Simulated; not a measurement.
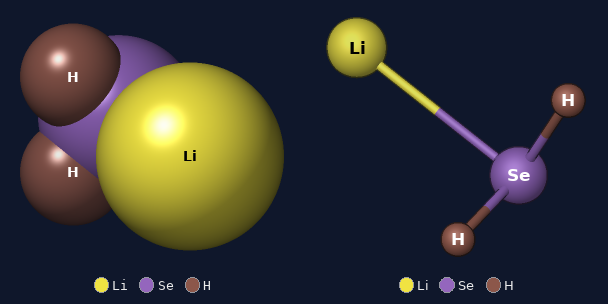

Two views of one molecule.

The species has charge +1 and is a spin singlet. The computed structure is the end point of a PBE0-D4/def2-TZVP optimisation.

Identify the structure.

The species is H₂LiSe⁺. The point group is Cs. Coordination: 1 Se trigonal pyramidal.

The parts below concern this one geometry. Atoms keep their numbers from picture to picture.

### Vibrations

Harmonic vibrations computed with RKS PBE0-D4/def2-TZVP at a stationary point of the same level.

> List the wavenumbers.

6 modes: 341, 392, 440, 1050, 2436, 2447 cm⁻¹.

### Electronic properties

Level of theory: RKS PBE0-D4/def2-TZVPPD.

> Estimate the HOMO energy (Kohn–Sham orbital).

−13.11 eV.

> What is the LUMO energy (Kohn–Sham orbital)?

−5.58 eV.

### Charges

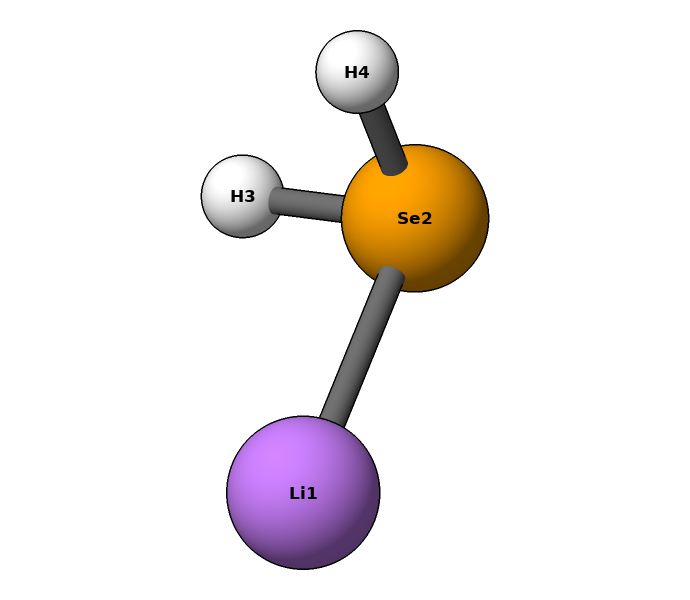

The questions are on Mulliken charges. Method: RKS PBE0-D4/def2-TZVP.

List the Mulliken charges.

```
atom  value (e)
 Li1       0.87
 Se2      −0.30
  H3       0.21
  H4       0.21
```

Mulliken values depend strongly on the basis set and can even reverse the polarity of a bond.

Wall times with 4 atoms in the input: PBE0-D4/def2-TZVPPD, 0.95 s; PBE0-D4/def2-TZVP relaxation, 3.1 s; PBE0-D4/def2-TZVP vibrational analysis, 13 s. They ran on 2 threads of Arm Neoverse V2. The times give a sense of scale, and aren't a controlled comparison. The hosts were shared, and the program was a development build.
